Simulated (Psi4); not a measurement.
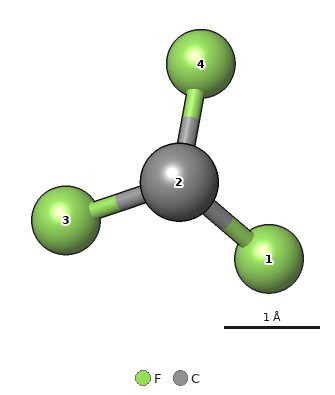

Fig. 1: The starting structure (ball-and-stick view, seen on its broad side; atoms are numbered from 1 in the order of the input). Bond lengths as drawn: C–F 1.42 Å.

Geometry relaxation of CF₃ (charge −1) (part 1 of 3)

CF₃, charge −1, computed with PBE/def2-SVP, RKS, dispersion D3(BJ) (Psi4 1.11).

The geometry comes from this level: PBE0-D4/def2-TZVPD.

Output:
```
Psi4 1.11 release

gradient() will perform analytic gradient computation.

   => Loading Basis Set <=

    Name: DEF2-SVP
    Role: ORBITAL
    Keyword: BASIS

   => PBE-D3(BJ): Empirical Dispersion <=

        s6 =       1.000000
        s8 =       0.787500
        a1 =       0.428900
        a2 =       4.440700

         ---------------------------------------------------------
                                   SCF
                              RKS Reference
                        1 Threads,   1525 MiB Core
         ---------------------------------------------------------

  ==> Geometry <==

    Molecular point group: c1
    Full point group: C1

    Geometry (in Angstrom), charge = -1, multiplicity = 1:

       Center              X                  Y                   Z               Mass
    ------------   -----------------  -----------------  -----------------  -----------------
         F           -1.228893128606     0.028605965906     0.283087462035    18.998403162730
         C           -0.073493128606    -0.110694034094    -0.530312537965    12.000000000000
         F            0.663406871394    -1.044594034094     0.244887462035    18.998403162730
         F            0.611906871394     1.085905965906    -0.193012537965    18.998403162730

  Running in c1 symmetry.

  Rotational constants: A =      0.34193  B =      0.34186  C =      0.18745 [cm^-1]
  Rotational constants: A =  10250.81930  B =  10248.70362  C =   5619.73764 [MHz]
  Nuclear repulsion =  119.483227598376715

  Charge       = -1
  Multiplicity = 1
  Electrons    = 34
  Nalpha       = 17
  Nbeta        = 17

  ==> Algorithm <==

  SCF Algorithm Type is DF.
  DIIS enabled.
  MOM disabled.
  Fractional occupation disabled.
  Guess Type is SAD.
  Energy threshold   = 1.00e-08
  Density threshold  = 1.00e-08
  Integral threshold = 1.00e-12

  ==> Primary Basis <==

  Basis Set: DEF2-SVP
    Blend: DEF2-SVP
    Number of shells: 24
    Number of basis functions: 56
    Number of Cartesian functions: 60
    Spherical Harmonics?: true
    Max angular momentum: 2

  ==> DFT Potential <==

   => LibXC <=

    Version 7.1.2

   => Composite Functional: PBE-D3BJ2B <=

    PBE GGA Exchange-Correlation Functional

    Deriv               =              1
    GGA                 =           TRUE
    Meta                =          FALSE

    Exchange Hybrid     =          FALSE
    MP2 Hybrid          =          FALSE

   => Exchange Functionals <=

    1.0000     XC_GGA_X_PBE

   => Correlation Functionals <=

    1.0000     XC_GGA_C_PBE

   => LibXC Density Thresholds  <==

    XC_GGA_C_PBE:  1.00E-12
    XC_GGA_X_PBE:  1.00E-15

   => Molecular Quadrature <=

    Radial Scheme          =       TREUTLER
    Pruning Scheme         =           NONE
    Nuclear Scheme         =       TREUTLER

    Blocking Scheme        =         OCTREE
    BS radius alpha        =              1
    Pruning alpha          =              1
    Radial Points          =             75
    Spherical Points       =            302
    Total Points           =          87260
    Total Blocks           =            710
    Max Points             =            256
    Max Functions          =             55
    Weights Tolerance      =       1.00E-15

   => Loading Basis Set <=

    Name: (DEF2-SVP AUX)
    Role: JKFIT
    Keyword: DF_BASIS_SCF

  ==> Integral Setup <==

  DFHelper Memory: AOs need 0.008 GiB; user supplied 0.993 GiB.
  SCF_SUBTYPE=INCORE selected. In-core MEM_DF algorithm will be used.
  Using in-core AOs.

  ==> MemDFJK: Density-Fitted J/K Matrices <==

    J tasked:                   Yes
    K tasked:                    No
    wK tasked:                   No
    Memory [MiB]:              1016
    Algorithm:                 Core
    Schwarz Cutoff:           1E-12
    Mask sparsity (%):       0.1913
    Fitting Condition:        1E-10

   => Auxiliary Basis Set <=

  Basis Set: (DEF2-SVP AUX)
    Blend: DEF2-UNIVERSAL-JKFIT
    Number of shells: 100
    Number of basis functions: 306
    Number of Cartesian functions: 368
    Spherical Harmonics?: true
    Max angular momentum: 4

  Cached 100.0% of DFT collocation blocks in 0.125 [GiB].

  Minimum eigenvalue in the overlap matrix is 1.7577910590E-02.
  Reciprocal condition number of the overlap matrix is 5.0488646396E-03.
    Using symmetric orthogonalization.

  ==> Pre-Iterations <==

  SCF Guess: Superposition of Atomic Densities via on-the-fly atomic UHF (no occupation information).

   -------------------------
    Irrep   Nso     Nmo
   -------------------------
     A         56      56
   -------------------------
    Total      56      56
   -------------------------

  ==> Iterations <==

                           Total Energy        Delta E     RMS |[F,P]|

   @DF-RKS iter SAD:  -336.54959265288250   -3.36550e+02   0.00000e+00
   @DF-RKS iter   1:  -336.90250101342491   -3.52908e-01   9.53745e-03 DIIS/ADIIS
   @DF-RKS iter   2:  -336.88126171386062    2.12393e-02   1.13820e-02 DIIS/ADIIS
   @DF-RKS iter   3:  -337.00148421398410   -1.20223e-01   1.93562e-03 DIIS/ADIIS
   @DF-RKS iter   4:  -337.00665561539608   -5.17140e-03   3.17421e-04 DIIS/ADIIS
   @DF-RKS iter   5:  -337.00676766005421   -1.12045e-04   2.04903e-05 DIIS
   @DF-RKS iter   6:  -337.00676801921622   -3.59162e-07   2.22260e-06 DIIS
   @DF-RKS iter   7:  -337.00676802304048   -3.82425e-09   1.21844e-06 DIIS
   @DF-RKS iter   8:  -337.00676802455786   -1.51738e-09   2.11429e-07 DIIS
   @DF-RKS iter   9:  -337.00676802460498   -4.71232e-11   1.02206e-08 DIIS
   @DF-RKS iter  10:  -337.00676802460487    1.13687e-13   8.30342e-10 DIIS
  Energy and wave function converged.

  ==> Post-Iterations <==

   Electrons on quadrature grid:
      Ntotal   =   33.9999942320 ; deviation = -5.768e-06

    Orbital Energies [Eh]
    ---------------------

    Doubly Occupied:

       1A    -23.980344     2A    -23.980131     3A    -23.980090
       4A     -9.752048     5A     -0.851099     6A     -0.771122
       7A     -0.771057     8A     -0.305210     9A     -0.196345
      10A     -0.196319    11A     -0.145245    12A     -0.095477
      13A     -0.095466    14A     -0.054230    15A     -0.054203
      16A     -0.040669    17A      0.105713

    Virtual:

      18A      0.369937    19A      0.369990    20A      0.447015
      21A      0.581206    22A      0.699901    23A      0.699932
      24A      0.710950    25A      1.256199    26A      1.256201
      27A      1.284314    28A      1.309652    29A      1.309686
      30A      1.423723    31A      1.526176    32A      1.559585
      33A      1.559596    34A      1.883655    35A      1.883674
      36A      1.892624    37A      1.892646    38A      1.934227
      39A      2.150733    40A      2.204998    41A      2.205162
      42A      3.215020    43A      3.237657    44A      3.237713
      45A      3.237754    46A      3.253215    47A      3.258401
      48A      3.258480    49A      3.280704    50A      3.280710
      51A      3.537205    52A      3.557638    53A      3.557725
      54A      3.660482    55A      3.948619    56A      3.948764

    Final Occupation by Irrep:
              A
    DOCC [    17 ]
    NA   [    17 ]
    NB   [    17 ]

  @DF-RKS Final Energy:  -337.00676802460487

   => Energetics <=

    Nuclear Repulsion Energy =            119.4832275983767147
    One-Electron Energy =                -716.4670886613687344
    Two-Electron Energy =                 296.6998061346455415
    DFT Exchange-Correlation Energy =     -36.7215098617778537
    Empirical Dispersion Energy =          -0.0012032344805563
    VV10 Nonlocal Energy =                  0.0000000000000000
    Total Energy =                       -337.0067680246048667

Computation Completed

Properties will be evaluated at   0.000000,   0.000000,   0.000000 [a0]

Properties computed using the SCF density matrix

 Multipole Moments:

 ------------------------------------------------------------------------------------
     Multipole            Electronic (a.u.)      Nuclear  (a.u.)        Total (a.u.)
 ------------------------------------------------------------------------------------

 L = 1.  Multiply by 2.5417464519 to convert [e a0] to [Debye]
 Dipole X            :          0.1367875           -0.0437911            0.0929964
 Dipole Y            :          0.2062575           -0.0659573            0.1403001
 Dipole Z            :          0.9857080           -0.3159882            0.6697198
 Magnitude           :                                                    0.6905483

 ------------------------------------------------------------------------------------

	total time  =          4 seconds =       0.07 minutes

         ------------------------------------------------------------
                                   SCF GRAD
         ------------------------------------------------------------

  ==> Geometry <==

    Molecular point group: c1
    Full point group: C1

    Geometry (in Angstrom), charge = -1, multiplicity = 1:

       Center              X                  Y                   Z               Mass
    ------------   -----------------  -----------------  -----------------  -----------------
         F           -1.228893128606     0.028605965906     0.283087462035    18.998403162730
         C           -0.073493128606    -0.110694034094    -0.530312537965    12.000000000000
         F            0.663406871394    -1.044594034094     0.244887462035    18.998403162730
         F            0.611906871394     1.085905965906    -0.193012537965    18.998403162730

  Nuclear repulsion =  119.483227598376715

  ==> Basis Set <==

  Basis Set: DEF2-SVP
    Blend: DEF2-SVP
    Number of shells: 24
    Number of basis functions: 56
    Number of Cartesian functions: 60
    Spherical Harmonics?: true
    Max angular momentum: 2

  ==> DFJKGrad: Density-Fitted SCF Gradients <==

    Gradient:                    1
    J tasked:                  Yes
    K tasked:                   No
    wK tasked:                  No
    Integrals threads:           1
    Memory [MiB]:             1144
    Schwarz Cutoff:          1E-12
    Fitting Condition:       1E-10

   => Auxiliary Basis Set <=

  Basis Set: (DEF2-SVP AUX)
    Blend: DEF2-UNIVERSAL-JKFIT
    Number of shells: 100
    Number of basis functions: 306
    Number of Cartesian functions: 368
    Spherical Harmonics?: true
    Max angular momentum: 4

   => Molecular Quadrature <=

    Radial Scheme          =       TREUTLER
    Pruning Scheme         =           NONE
    Nuclear Scheme         =       TREUTLER

    Blocking Scheme        =         OCTREE
    BS radius alpha        =              1
    Pruning alpha          =              1
    Radial Points          =             75
    Spherical Points       =            302
    Total Points           =          87260
    Total Blocks           =            710
    Max Points             =            256
    Max Functions          =             55
    Weights Tolerance      =       1.00E-15

  -Total Gradient:
     Atom            X                  Y                   Z
    ------   -----------------  -----------------  -----------------
       1        0.011425915446    -0.001604049541    -0.009013795265
       2        0.003047916649     0.004620436700     0.021828850696
       3       -0.007473631585     0.008980606506    -0.008718470861
       4       -0.007017779311    -0.012047337112    -0.004159733864

	total time  =          1 seconds =       0.02 minutes

    			-----------------------------------------

    			 OPTKING 3.0: for geometry optimizations

    			        with contributions from

    			-----------------------------------------

	                            ===> Fragment 1 <==

	 Z (Atomic Numbers)          Masses                          Geom
	       9.000000            18.998403         -2.32227145  0.05405744  0.53495777
	       6.000000            12.000000         -0.13888189 -0.20918141 -1.00214546
	       9.000000            18.998403          1.25365730 -1.97399664  0.46277023
	       9.000000            18.998403          1.15633640  2.05206487 -0.36474084

	 - Coordinate -           - BOHR/RAD -       - ANG/DEG -
	 R(1,2)           =         2.683127           1.419850
	 R(2,3)           =         2.683229           1.419903
	 R(2,4)           =         2.682743           1.419646
	 B(1,2,3)         =         1.745770         100.025267
	 B(1,2,4)         =         1.745755         100.024391
	 B(3,2,4)         =         1.745795         100.026708
	 O(1,2,3,4)       =         1.296481          74.282900
	 O(3,2,1,4)       =        -1.296456         -74.281444
	 O(4,2,1,3)       =         1.296465          74.281995

	        --- Internal Coordinate Step in ANG or DEG, aJ/ANG or AJ/DEG ---
	-------------------------------------------------------------------------------
	           Coordinate      Previous         Force          Change          New
	           ----------      --------        ------          ------        ------
	               R(1,2)       1.41985        0.12036        0.01813       1.43798
	               R(2,3)       1.41990        0.11949        0.01801       1.43791
	               R(2,4)       1.41965        0.11993        0.01806       1.43770
	             B(1,2,3)     100.02527       -0.00003       -0.14748      99.87779
	             B(1,2,4)     100.02439       -0.00003       -0.13346      99.89093
	             B(3,2,4)     100.02671       -0.00004       -0.18432      99.84239
	           O(1,2,3,4)      74.28290        0.00005        0.25392      74.53682
	           O(3,2,1,4)     -74.28144       -0.00006       -0.28592     -74.56737
	           O(4,2,1,3)      74.28199        0.00006        0.27708      74.55908
	-------------------------------------------------------------------------------

	                                 ==> Convergence Check <==

	Measures of convergence in internal coordinates in au.

	Criteria marked as inactive (o), active & met (*), and active & unmet ( ).

	----------------------------------------------------------------------------------------------~
	   Step    Total Energy     Delta E     Max Force     RMS Force      Max Disp      RMS Disp   ~
	----------------------------------------------------------------------------------------------~
	  Convergence Criteria     1.00e-06 *    3.00e-04 *             o    1.20e-03 *             o~
	----------------------------------------------------------------------------------------------~
	     1    -337.00676802   -3.37e+02      1.46e-02      8.42e-03 o    3.43e-02      2.00e-02 o  ~
	----------------------------------------------------------------------------------------------

Next Geometry in Ang
	Fragment 1 (Ang)

	    F  -1.2431747268   0.0291237153   0.2877811844
	    C  -0.0747657662  -0.1123526666  -0.5384157022
	    F   0.6714008539  -1.0560923056   0.2490943196
	    F   0.6194671247   1.0985451206  -0.1938099536

    Structure for next step:
    Molecular point group: c1
    Full point group: C1

    Geometry (in Angstrom), charge = -1, multiplicity = 1:

    F           -1.243303814445     0.028955474951     0.286959254757
    C           -0.074894853861    -0.112520907012    -0.539237631899
    F            0.671271766190    -1.056260546002     0.248272389895
    F            0.619338037007     1.098376880223    -0.194631883327

gradient() will perform analytic gradient computation.

  ==> Geometry <==

    Molecular point group: c1
    Full point group: C1

    Geometry (in Angstrom), charge = -1, multiplicity = 1:

       Center              X                  Y                   Z               Mass
    ------------   -----------------  -----------------  -----------------  -----------------
         F           -1.243303814445     0.028955474951     0.286959254757    18.998403162730
         C           -0.074894853861    -0.112520907012    -0.539237631899    12.000000000000
         F            0.671271766190    -1.056260546002     0.248272389895    18.998403162730
         F            0.619338037007     1.098376880223    -0.194631883327    18.998403162730

  Running in c1 symmetry.

  Rotational constants: A =      0.33396  B =      0.33366  C =      0.18319 [cm^-1]
  Rotational constants: A =  10011.85508  B =  10002.84323  C =   5491.88764 [MHz]
  Nuclear repulsion =  118.048472018607157

  Charge       = -1
  Multiplicity = 1
  Electrons    = 34
  Nalpha       = 17
  Nbeta        = 17

  ==> Algorithm <==
```

The Psi4 run behind this (4 atoms in its input) took 18 s of wall time on one thread of Intel Xeon Platinum 8259CL (Skylake/Cascade Lake). The command was `psi4 cf3.in cf3.out -n 1`. The host was shared with other jobs.
